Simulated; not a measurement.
# Single-point calculation, with input and output: Se

The run: single-point calculation of Se (P6₃/mmc, 2 atoms in the cell). Method and program: DFT, PBEsol, plane waves, PAW.

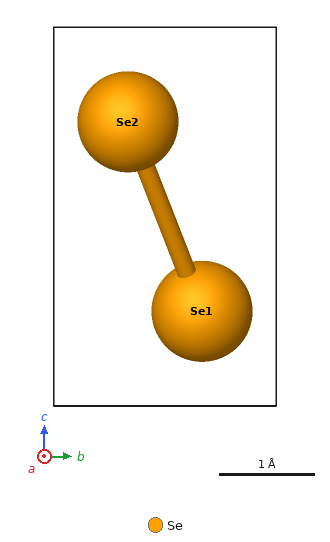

*The structure as given in the input (ball-and-stick view of the cell of the calculation, along the a axis; atoms are numbered from 1 in the order of the input). An atom can appear more than once, as a periodic image.*

Near neighbours in the periodic cell (some may lie outside the picture): Se has 12 Se at 2.53 to 2.70 Å.

## Input
```yaml
crystal:
  lattice:
    - [2.6999717452, 0.0, 0.0]
    - [-1.3499858726, 2.3382441208, 0.0]
    - [0.0, 0.0, 3.988866009]
  atoms:
    - { symbol: Se, position: [0.3333333333, 0.6666666667, 0.25] }
    - { symbol: Se, position: [0.6666666667, 0.3333333333, 0.75] }
kpoints:
  mp_grid: { grid: [14, 14, 8] }
scf:
  occupations: { method: fermi_dirac, width: 0.3 }
  n_extra_bands: 0
  max_iter: 50
hamiltonian:
  xc: pbesol
  pseudopotentials: { kind: paw }
output:
  forces: true
  stress: true
  eigenvalues: true
  populations: true
```

Hardware: 1 thread of Arm Neoverse V1, 112 GiB of memory available, shared host.

Launched with:
```bash
dft run input.yaml --threads 1 --pin off --max-ram 2048MiB --backend cpu --events-out ev --progress --plain --runs-dir out
```

## Output
```
Error: inconsistent input (scf.n_extra_bands, scf.occupations.method): n_bands = 16 leaves no empty band above the 16 bands per channel that the deck's 32 electrons occupy, and the occupations search for the Fermi level (a smearing at a finite width, or tetrahedra): a level found among occupied bands alone can fill a metal as an insulator; raise scf.n_extra_bands until at least 17 bands are solved (omitted, it auto-derives to 21) (see scf.n_extra_bands in the input reference)
```

## What the run reported

```tsv
quantity	value
outcome	refused by the program
space group (tolerance 0.01 Å)	P6₃/mmc (194)
```

## Diagnosis

This input holds a deliberate fault: too few bands (`scf.n_extra_bands` and `scf.occupations`). Smearing needs empty bands above the Fermi level. The program refused the input: “inconsistent input (scf.n_extra_bands, scf.occupations.method): n_bands = 16 leaves no empty band above the 16 bands per channel that the deck's 32 electrons occupy, and the occupations search for the Fermi level (a smearing at a finite width, or tetrahedra): a level found among occupied bands alone can fill a metal as an insulator …”

Time and hardware: the run behind this (2 atoms in its input) lasted 0.1 s of wall time on one thread of Arm Neoverse V1. The machine was shared with other jobs. The program was a development build.
